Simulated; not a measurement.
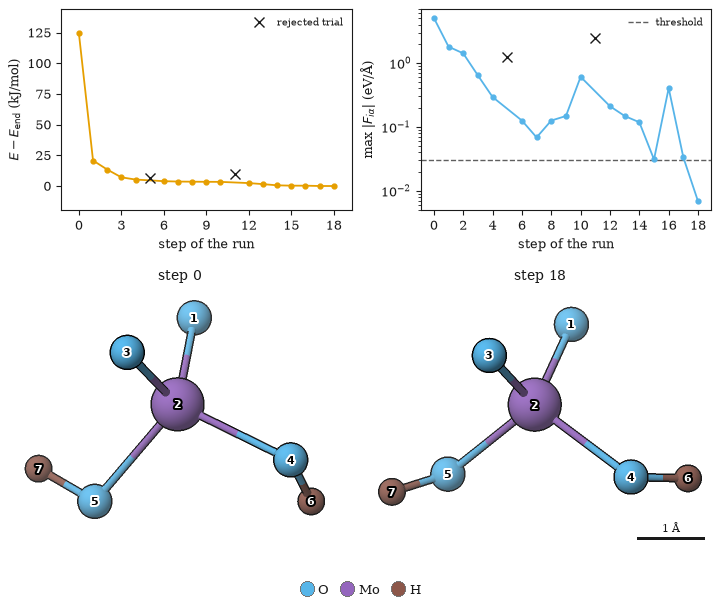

First and last geometry of a relaxation of MoH$_{2}$O$_{4}$ (coarse preliminary run), with the history of the run. Style: ball-and-stick. Shown at a tilt.

The start comes from a force field.

Level of theory: RKS PBE-D4/def2-SVP.

The input:
```yaml
crystal:
  periodic: [false, false, false]
  atoms:
    - {symbol: O, position_ang: [-0.166600, -2.020600, -0.212500]}
    - {symbol: Mo, position_ang: [0.079400, -0.267500, 0.307800]}
    - {symbol: O, position_ang: [1.170200, -0.260400, 1.725500]}
    - {symbol: O, position_ang: [-1.608900, 0.612000, 0.824400]}
    - {symbol: O, position_ang: [0.930700, 0.775900, -1.234100]}
    - {symbol: H, position_ang: [-2.132000, 0.800900, -0.036600]}
    - {symbol: H, position_ang: [1.788400, 0.291700, -1.420200]}
basis:
  gaussian: {orbitals: def2-SVP}
hamiltonian: {xc: pbe, dispersion: d4}
relax: {f_tol: 0.03, max_steps: 200}
```

Run as
```bash
dft run in.yaml --threads 4 --pin off --events-out ev --progress --plain --max-ram 10444MiB
```

Read the history and describe the run.

It converged. The largest move after the best rigid fit is that of H7, 0.55 Å. By element the largest moves are H 0.55 Å, O 0.49 Å, Mo 0.12 Å. Some distances before and after: Mo2–O5 2.047 → 1.886 Å, O1–Mo2 1.845 → 1.699 Å, Mo2–O3 1.789 → 1.699 Å, Mo2–O4 1.972 → 1.885 Å. Among the angles between lasting bonds that change: Mo2–O5–H7 104.4° → 122.4°, Mo2–O4–H6 107.4° → 122.6°, O1–Mo2–O4 112.5° → 110.0°. Among other motions, groups turn about Mo2–O5 by about 75°, Mo2–O4 by about 55°. Over 16 accepted moves (18 points after the start) the energy falls by 124.5 kJ/mol. Largest force component: 5.1 eV/Å at the start, 0.0068 eV/Å at the end. The line search rejected the trial steps at points 5, 11 of the run, counted from 0.

```tsv
step	E − E(0), kJ/mol	largest force component, eV/Å	note
0	0.00	5.0791	
1	-103.73	1.8026	
2	-111.08	1.4152	
3	-117.43	0.6396	
4	-119.24	0.2936	
5	-117.95	1.2462	rejected
6	-120.57	0.1256	
7	-120.88	0.0685	
8	-120.99	0.1257	
9	-121.08	0.1480	
10	-121.14	0.6074	
11	-114.98	2.4237	rejected
12	-122.13	0.2105	
13	-122.98	0.1483	
14	-123.95	0.1180	
15	-124.22	0.0310	
16	-124.24	0.4042	
17	-124.50	0.0332	
18	-124.52	0.0068
```

Cost: a run of the calculation behind this (7 atoms in its input) took 20 s of wall time on 4 threads of Arm Neoverse V1. The host was shared, so the time is rough. The program was a development build.
